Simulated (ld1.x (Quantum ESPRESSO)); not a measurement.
# An ultrasoft potential for Ni, from input to tests

Do these settings give a usable potential? It is generated, then checked for transferability, scattering, ghosts and hardness.

Program: ld1.x (Quantum ESPRESSO) 7.5. Reference atom: PBEsol, scalar-relativistic, spherical and spin-unpolarised. All values are calculated.

## 1. Starting point

The settings as typed:

```
element                 : nickel (Ni, Z = 28)
type                    : ultrasoft
frozen core             : [Ar]
valence charge          : 10
reference configuration : 3d8 4s1.75 4p0.25
partial waves           : 4s (bound): rcut 1.90, rcutus 2.00 bohr; 4s channel at 1.15 Ry: rcut 1.90, rcutus 2.00 bohr; 4p (bound): rcut 2.70, rcutus 3.25 bohr; 4p channel at 0.6 Ry: rcut 2.70, rcutus 3.25 bohr; 3d (bound): rcut 0.80, rcutus 0.95 bohr; 3d channel at 0.05 Ry: rcut 0.80, rcutus 0.95 bohr
local potential         : all-electron potential smoothed inside 2.15 bohr (lloc = -1)
core correction         : not asked for
augmentation charge     : built from norm-conserving waves at rcut, not smoothed further
```

The nodes and maxima of the atom's own shells, from an earlier all-electron run, set the scale for the radii.

All-electron outer shells of the reference configuration (PBEsol, scalar-relativistic, ld1.x):

| shell | level (eV) | outermost node (bohr) | outermost maximum (bohr) |
| --- | --- | --- | --- |
| 3s | -111.31 | 0.30 | 0.64 |
| 3p | -71.79 | 0.27 | 0.65 |
| 3d | -9.42 | – | 0.63 |
| 4s | -6.01 | 0.92 | 2.21 |
| 4p | -1.46 | 1.00 | 3.10 |

## 2. The generation run

Ni.in

```
 &input
   title='Ni', zed=28., rel=1, dft='PBESOL', iswitch=3,
   config='[Ar] 3d8 4s1.75 4p0.25',
   nld=3, rlderiv=3.55, eminld=-3.0, emaxld=5.0, deld=0.02
 /
 &inputp
   pseudotype=3, tm=.true., lloc=-1, rcloc=2.15,
   nlcc=.false.,
   file_pseudopw='Ni.UPF', file_wfcaegen='ae.wfc', file_wfcncgen='nc.wfc', file_beta='beta', file_chi='chi', file_wfcusgen='us.wfc'
 /
6
4S  1  0   1.75   0.00  1.90  2.00  0.0
4S  1  0   0.00   1.15  1.90  2.00  0.0
4P  2  1   0.25   0.00  2.70  3.25  0.0
4P  2  1   0.00   0.60  2.70  3.25  0.0
3D  3  2   8.00   0.00  0.80  0.95  0.0
3D  3  2   0.00   0.05  0.80  0.95  0.0
 &test
   configts(1)='3d8 4s1.75 4p0.25'
 /
```

On the command line:

```
$ ld1.x < Ni.in > Ni.out
```

What the program wrote to Ni.out (without the banner and most projector matrices):

```text
     Program LD1 v.7.5
     --------------------------- All-electron run ----------------------------

     Ni
     scalar relativistic calculation

     atomic number is 28.00
     dft =PBESOL   lsd =0 sic =0 latt =0  beta=0.20 tr2=1.0E-14
     Exchange-correlation= PBESOL
                           (   1   4  10   8   0   0   0)
     mesh =1195 r(mesh) =  98.77016 a.u. xmin = -7.00 dx = 0.01250
     1 Ry =  13.60569312 eV, c = 137.03599908

     n l     nl                  e(Ry)          e(Ha)          e(eV)
     1 0     1S 1( 2.00)      -603.0474      -301.5237     -8204.8784
     2 0     2S 1( 2.00)       -72.1292       -36.0646      -981.3674
     2 1     2P 1( 6.00)       -62.0826       -31.0413      -844.6774
     3 0     3S 1( 2.00)        -8.1812        -4.0906      -111.3110
     3 1     3P 1( 6.00)        -5.2765        -2.6382       -71.7899
     3 2     3D 1( 8.00)        -0.6926        -0.3463        -9.4227
     4 0     4S 1( 1.75)        -0.4415        -0.2208        -6.0070
     4 1     4P 1( 0.25)        -0.1070        -0.0535        -1.4556

     final scf error:  3.3E-15 reached in  31 iterations

     Etot =   -3038.390406 Ry,   -1519.195203 Ha,  -41339.407457 eV

     Ekin =    3080.252162 Ry,    1540.126081 Ha,   41908.965662 eV
     Encl =   -7294.454588 Ry,   -3647.227294 Ha,  -99246.110624 eV
     Eh   =    1299.580207 Ry,     649.790104 Ha,   17681.689488 eV
     Exc  =    -123.768188 Ry,     -61.884094 Ha,   -1683.951984 eV

     normalization and overlap integrals

     s(1S/1S) =  1.000000  <r> =   0.0541  <r2> =    0.0039  r(max) =   0.0353
     s(2S/2S) =  1.000000  <r> =   0.2451  <r2> =    0.0709  r(max) =   0.2055
     s(2P/2P) =  1.000000  <r> =   0.2154  <r2> =    0.0570  r(max) =   0.1641
     s(3S/3S) =  1.000000  <r> =   0.7407  <r2> =    0.6340  r(max) =   0.6410
     s(3P/3P) =  1.000000  <r> =   0.7790  <r2> =    0.7171  r(max) =   0.6491
     s(3D/3D) =  1.000000  <r> =   1.0084  <r2> =    1.3780  r(max) =   0.6252
     s(4S/4S) =  1.000000  <r> =   2.7726  <r2> =    8.9840  r(max) =   2.2096
     s(4P/4P) =  1.000000  <r> =   4.2637  <r2> =   22.2581  r(max) =   3.0966

     ------------------------ End of All-electron run ------------------------

     --------------------- Generating US pseudopotential ---------------------

      Generating local potential from pseudized AE potential:
      Matching radius rcloc =   2.1500

      Local pseudo, rcloc= 2.155 Estimated cut-off energy=     5.24 Ry

      Wfc   4S  rcut= 1.902  Using Troullier-Martins method
      Wfc-us  4S rcutus= 1.999  Estimated cut-off energy=    10.76 Ry

      Wfc   4S  rcut= 1.902  Using Troullier-Martins method
      Wfc-us  4S rcutus= 1.999  Estimated cut-off energy=    13.29 Ry

      Wfc   4P  rcut= 2.699  Using Troullier-Martins method
      Wfc-us  4P rcutus= 3.215  Estimated cut-off energy=     7.27 Ry

      Wfc   4P  rcut= 2.699  Using Troullier-Martins method
      Wfc-us  4P rcutus= 3.215  Estimated cut-off energy=     9.48 Ry

      Wfc   3D  rcut= 0.793  Using Troullier-Martins method
      Wfc-us  3D rcutus= 0.944  Estimated cut-off energy=   127.47 Ry

      Wfc   3D  rcut= 0.793  Using Troullier-Martins method
      Wfc-us  3D rcutus= 0.944  Estimated cut-off energy=   130.38 Ry

     ------------------- End of pseudopotential generation -------------------

     [... the all-electron block is printed once more ...]


     Computing logarithmic derivative in   3.53094
     Message from routine run_pseudo:
     Warning: convergence not achieved
     Computing logarithmic derivative in   3.53094
     Computing the partial wave expansion
     R is outside the sphere for l=    0 j= 0.00
     R is outside the sphere for l=    0 j= 0.00
     R is outside the sphere for l=    1 j= 0.00
     R is outside the sphere for l=    1 j= 0.00
     R is outside the sphere for l=    2 j= 0.00
     R is outside the sphere for l=    2 j= 0.00

     ---------------------- Testing the pseudopotential ----------------------

     Ni
     scalar relativistic calculation

     atomic number is 28.00   valence charge is 10.00
     dft =PBESOL   lsd =0 sic =0 latt =0  beta=0.20 tr2=1.0E-14
     mesh =1195 r(mesh) =  98.77016 xmin = -7.00 dx = 0.01250

     n l     nl             e AE (Ry)        e PS (Ry)    De AE-PS (Ry)
     3 2     3D   1( 8.00)       -0.69256       -0.69256        0.00000
     1 0     4S   1( 1.75)       -0.44151       -0.44151        0.00000
     2 1     4P   1( 0.25)       -0.10698       -0.10699        0.00000

     eps = 2.4E-12  iter =201

     Etot =   -3038.390406 Ry,   -1519.195203 Ha,  -41339.407457 eV
     Etotps =   -76.226281 Ry,     -38.113141 Ha,   -1037.111393 eV

     Ekin =      82.499781 Ry,      41.249891 Ha,    1122.466707 eV
     Encl =    -164.313920 Ry,     -82.156960 Ha,   -2235.604777 eV
     Ehrt =      73.694057 Ry,      36.847028 Ha,    1002.658723 eV
     Ecxc =     -12.423820 Ry,      -6.211910 Ha,    -169.034684 eV
     Epseu=     -55.682379 Ry,     -27.841190 Ha,    -757.597362 eV

     ---------------------- End of pseudopotential test ----------------------
```

Run time: 2.7 s. Hardware: 1 thread of Neoverse-V2, shared host. This counts the later configuration tests of the new file too.

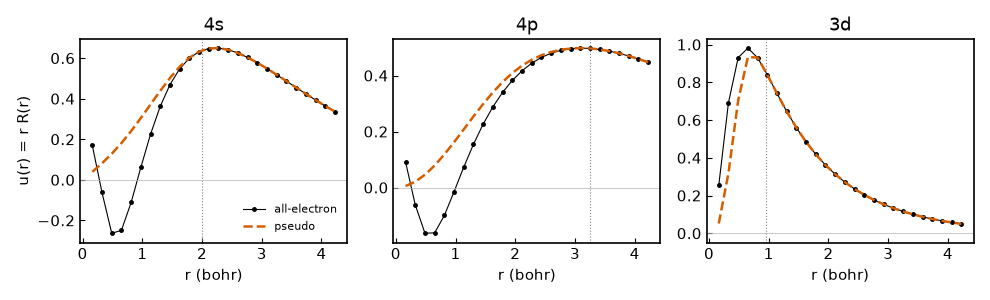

All-electron and pseudo partial waves (4s, 4p, 3d), with the matching radii dotted. The curves join 26 sampled radii, too few to resolve the innermost nodes.

## 3. Transferability test

Ni.test.in

```
 &input
   title='Ni', zed=28., rel=1, dft='PBESOL', iswitch=2,
   config='[Ar] 3d8 4s1.75 4p0.25'
 /
 &test
   file_pseudo='Ni.UPF', nconf=8,
   configts(1)='3d8 4s1.75 4p0.25',
   configts(2)='3d8 4s2 4p0',
   configts(3)='3d8 4s1 4p0',
   configts(4)='3d8 4s0 4p0',
   configts(5)='3d8 4s0 4p1',
   configts(6)='3d8 4s1.5 4p0',
   configts(7)='3d7 4s2 4p0',
   configts(8)='3d7 4s0 4p0'
 /
```

On the command line:

```
$ ld1.x < Ni.test.in > Ni.test.out
```

Ni.test.out, the pseudopotential blocks, each with the warnings that came before it:

```text
     Warning: convergence not achieved
     ---------------------- Testing the pseudopotential ----------------------

     Ni
     scalar relativistic calculation

     atomic number is 28.00   valence charge is 10.00
     dft =PBESOL   lsd =0 sic =0 latt =0  beta=0.20 tr2=1.0E-14
     mesh =1195 r(mesh) =  98.77016 xmin = -7.00 dx = 0.01250

     n l     nl             e AE (Ry)        e PS (Ry)    De AE-PS (Ry)
     3 2     3D   1( 8.00)       -0.69256       -0.69256        0.00000
     1 0     4S   1( 1.75)       -0.44151       -0.44151        0.00000
     2 1     4P   1( 0.25)       -0.10698       -0.10699        0.00000

     eps = 1.6E-10  iter =201

     Etot =   -3038.390406 Ry,   -1519.195203 Ha,  -41339.407457 eV
     Etotps =   -76.226281 Ry,     -38.113141 Ha,   -1037.111393 eV

     Ekin =      82.499781 Ry,      41.249891 Ha,    1122.466707 eV
     Encl =    -164.313920 Ry,     -82.156960 Ha,   -2235.604777 eV
     Ehrt =      73.694057 Ry,      36.847028 Ha,    1002.658723 eV
     Ecxc =     -12.423820 Ry,      -6.211910 Ha,    -169.034684 eV
     Epseu=     -55.682379 Ry,     -27.841190 Ha,    -757.597362 eV

     ---------------------- End of pseudopotential test ----------------------

     Warning: convergence not achieved
     ---------------------- Testing the pseudopotential ----------------------

     Ni
     [...]
     n l     nl             e AE (Ry)        e PS (Ry)    De AE-PS (Ry)
     3 2     3D   1( 8.00)       -0.65417       -0.65464        0.00047
     1 0     4S   1( 2.00)       -0.41616       -0.41607       -0.00008
     2 1     4P   1( 0.00)       -0.08762       -0.08758       -0.00004

     eps = 7.1E-11  iter =201

     Etot =   -3038.473244 Ry,   -1519.236622 Ha,  -41340.534517 eV
     Etotps =   -76.309120 Ry,     -38.154560 Ha,   -1038.238470 eV
     dEtot_ae =      -0.082837 Ry
     dEtot_ps =      -0.082839 Ry,   Delta E=       0.000001 Ry

     [...]
     ---------------------- End of pseudopotential test ----------------------

     Warning: convergence not achieved
     ---------------------- Testing the pseudopotential ----------------------

     Ni
     [...]
     n l     nl             e AE (Ry)        e PS (Ry)    De AE-PS (Ry)
     3 2     3D   1( 8.00)       -1.31961       -1.31562       -0.00400
     1 0     4S   1( 1.00)       -0.96845       -0.96917        0.00073
     2 1     4P   1( 0.00)       -0.55314       -0.55375        0.00061

     eps = 1.5E-10  iter =201

     Etot =   -3037.787020 Ry,   -1518.893510 Ha,  -41331.197968 eV
     Etotps =   -75.622502 Ry,     -37.811251 Ha,   -1028.896555 eV
     dEtot_ae =       0.603386 Ry
     dEtot_ps =       0.603779 Ry,   Delta E=      -0.000393 Ry

     [...]
     ---------------------- End of pseudopotential test ----------------------

     ---------------------- Testing the pseudopotential ----------------------

     Ni
     [...]
     n l     nl             e AE (Ry)        e PS (Ry)    De AE-PS (Ry)
     3 2     3D   1( 8.00)       -2.08291       -2.06910       -0.01381  !
     1 0     4S   1( 0.00)       -1.57641       -1.57410       -0.00231
     2 1     4P   1( 0.00)       -1.08772       -1.08649       -0.00123

     eps = 8.8E-16  iter =  7

     Etot =   -3036.518386 Ry,   -1518.259193 Ha,  -41313.937317 eV
     Etotps =   -74.353752 Ry,     -37.176876 Ha,   -1011.634329 eV
     dEtot_ae =       1.872021 Ry
     dEtot_ps =       1.872530 Ry,   Delta E=      -0.000509 Ry

     [...]
     ---------------------- End of pseudopotential test ----------------------

     ---------------------- Testing the pseudopotential ----------------------

     Ni
     [...]
     n l     nl             e AE (Ry)        e PS (Ry)    De AE-PS (Ry)
     3 2     3D   1( 8.00)       -1.43640       -1.43008       -0.00632  !
     1 0     4S   1( 0.00)       -1.04082       -1.04098        0.00016
     2 1     4P   1( 1.00)       -0.61650       -0.61701        0.00051

     eps = 8.4E-15  iter = 11

     Etot =   -3037.367138 Ry,   -1518.683569 Ha,  -41325.485179 eV
     Etotps =   -75.202672 Ry,     -37.601336 Ha,   -1023.184480 eV
     dEtot_ae =       1.023269 Ry
     dEtot_ps =       1.023609 Ry,   Delta E=      -0.000341 Ry

     [...]
     ---------------------- End of pseudopotential test ----------------------

     Warning: convergence not achieved
     ---------------------- Testing the pseudopotential ----------------------

     Ni
     [...]
     n l     nl             e AE (Ry)        e PS (Ry)    De AE-PS (Ry)
     3 2     3D   1( 8.00)       -0.97270       -0.97129       -0.00141
     1 0     4S   1( 1.50)       -0.68330       -0.68362        0.00032
     2 1     4P   1( 0.00)       -0.30815       -0.30836        0.00021

     eps = 3.3E-10  iter =201

     Etot =   -3038.199279 Ry,   -1519.099640 Ha,  -41336.807037 eV
     Etotps =   -76.035074 Ry,     -38.017537 Ha,   -1034.509886 eV
     dEtot_ae =       0.191127 Ry
     dEtot_ps =       0.191207 Ry,   Delta E=      -0.000080 Ry

     [...]
     ---------------------- End of pseudopotential test ----------------------

     Warning: convergence not achieved
     ---------------------- Testing the pseudopotential ----------------------

     Ni
     [...]
     n l     nl             e AE (Ry)        e PS (Ry)    De AE-PS (Ry)
     3 2     3D   1( 7.00)       -1.76634       -1.79426        0.02792  !
     1 0     4S   1( 2.00)       -1.10409       -1.09931       -0.00478
     2 1     4P   1( 0.00)       -0.64347       -0.63958       -0.00389

     eps = 5.1E-11  iter =201

     Etot =   -3037.286252 Ry,   -1518.643126 Ha,  -41324.384667 eV
     Etotps =   -75.110229 Ry,     -37.555114 Ha,   -1021.926725 eV
     dEtot_ae =       1.104155 Ry
     dEtot_ps =       1.116052 Ry,   Delta E=      -0.011898 Ry

     [...]
     ---------------------- End of pseudopotential test ----------------------

     ---------------------- Testing the pseudopotential ----------------------

     Ni
     [...]
     n l     nl             e AE (Ry)        e PS (Ry)    De AE-PS (Ry)
     3 2     3D   1( 7.00)       -3.45662       -3.46210        0.00548  !
     1 0     4S   1( 0.00)       -2.43992       -2.41914       -0.02077  !
     2 1     4P   1( 0.00)       -1.84973       -1.83486       -0.01487  !

     eps = 2.0E-15  iter =  8

     Etot =   -3033.766837 Ry,   -1516.883419 Ha,  -41276.500594 eV
     Etotps =   -71.608796 Ry,     -35.804398 Ha,    -974.287307 eV
     dEtot_ae =       4.623569 Ry
     dEtot_ps =       4.617485 Ry,   Delta E=       0.006084 Ry

     [...]
     ---------------------- End of pseudopotential test ----------------------
```

Energies count from the reference configuration 3d8 4s1.75 4p0.25; the error is all-electron less pseudo. A star marks tests that logged a warning.

```csv
valence configuration,charge,ΔE all-electron (eV),error AE − PS (meV)
3d8 4s2 4p0 *,0,-1.127,0.0
3d8 4s1 4p0 *,+1,8.209,-5.3
3d8 4s0 4p0,+2,25.470,-6.9
3d8 4s0 4p1,+1,13.922,-4.6
3d8 4s1.5 4p0 *,+0.5,2.600,-1.1
3d7 4s2 4p0 *,+1,15.023,-162
3d7 4s0 4p0,+3,62.907,+83
```

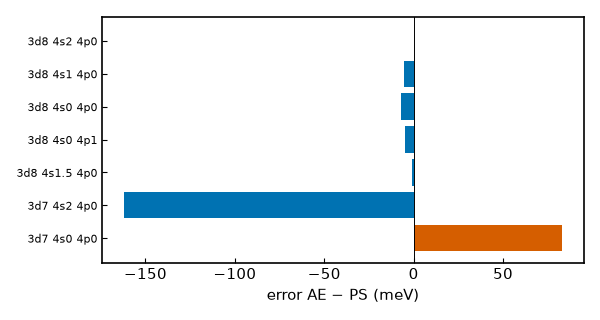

Error of the potential in each test configuration.

## 4. Logarithmic derivatives

Taken from the files of the generation run. The phase is arctan(r·u′/u) with u = r·R, unwrapped, with energies in Ry. A pole is an energy at which the radial function vanishes at the test radius. The pseudo phase is shifted by a multiple of π to meet the all-electron one at the reference energy. Levels narrower than the energy grid can be missing from the poles. The last column is the largest difference on the grid between −1 and +1 Ry.

```tsv
channel	radius (bohr)	reference (Ry)	poles AE	poles PS	window around the reference with phases within 0.05 rad (Ry)	largest difference near zero (rad)
s	3.53	-0.44	-0.02, 3.74	-0.02, 3.78	the whole range	0.000
p	3.53	-0.11	0.67, 4.52	0.67, 3.96	below 2.0	0.000
d	3.53	-0.69	-0.68, 1.92	-0.68, 1.92	below 3.6	0.000
```

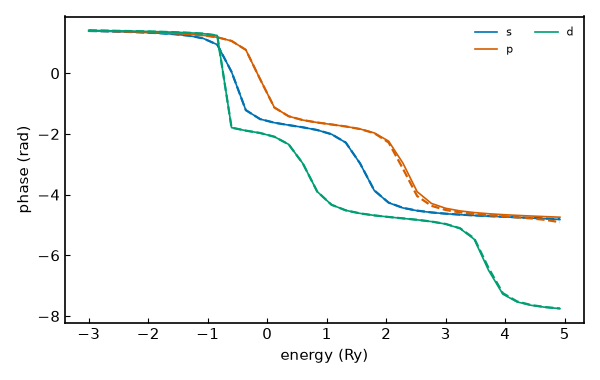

Phases by channel: all-electron solid, pseudo dashed.

## 5. Plane-wave convergence, by spherical Bessel functions

A separate test, outside the generator: the pseudo-atom's Hamiltonian at the reference potential is diagonalised in spherical Bessel functions j_l(qr) that vanish at 20 bohr, with q² up to the cutoff.

All-electron valence levels (Ry): 4s -0.4415, 4p -0.1070, 3d -0.6926. The lowest levels of each channel (Ry) by cutoff; the last column sums, over occupied levels, occupation times the distance from the level at 400 Ry. A positive value at high cutoff is not a bound level.

```tsv
cutoff (Ry)	s #1	p #1	d #1	f #1	Σ f·Δε (mRy)
8	-0.4404	-0.1070	0.0483	0.0997	5929.8
21	-0.4415	-0.1070	0.0477	0.0997	5922.4
45	-0.4415	-0.1070	0.0022	0.0997	5558.3
90	-0.4415	-0.1070	-0.6625	0.0997	240.8
160	-0.4415	-0.1070	-0.6916	0.0997	7.9
230	-0.4415	-0.1070	-0.6925	0.0997	1.0
300	-0.4415	-0.1070	-0.6926	0.0997	0.2
400	-0.4415	-0.1070	-0.6926	0.0997	0.0
```

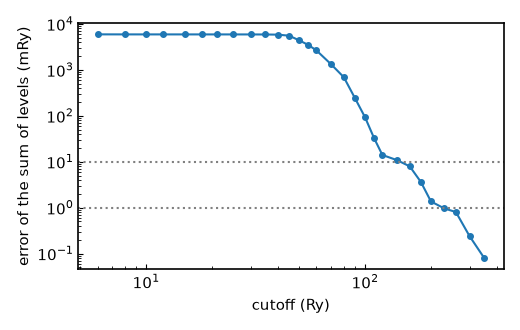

Occupation-weighted error of the valence levels against the cutoff; the dotted lines mark 10 and 1 mRy.

The sum stays within 10 mRy from 160 Ry and within 1 mRy from 230 Ry. The sum leaves out empty levels, which can need more. Ghost test: no level below the all-electron spectrum of its channel (s, p, d, f tested).

## 6. What came out

```
                                                quantity                                                      value
               cutoffs for 10 and 1 mRy, occupied levels                                          160 Ry and 230 Ry
                                            bound ghosts                                                 none found
                            largest test error (AE − PS)  -162 meV, for 3d7 4s2 4p0 (one of 5 tests with a warning)
largest phase difference near zero energy, channels read                                                  0.000 rad
         lowest eigenvalue of the overlap (Bessel basis)                                                  0.286 (s)
```

In words: The worst unpolarised test, 3d7 4s2 4p0, is off by 162 meV on 15.0 eV; by total energies transferability rates as poor. It counts as very hard, with 160 Ry needed at the looser tolerance. The slowest occupied level is 3d: taken alone it needs 160 Ry to come within 1 mRy, against 10 Ry for 4s. It is free of bound ghosts as far as tested. Near zero energy the phases of the channels with partial waves agree within 0.001 rad.
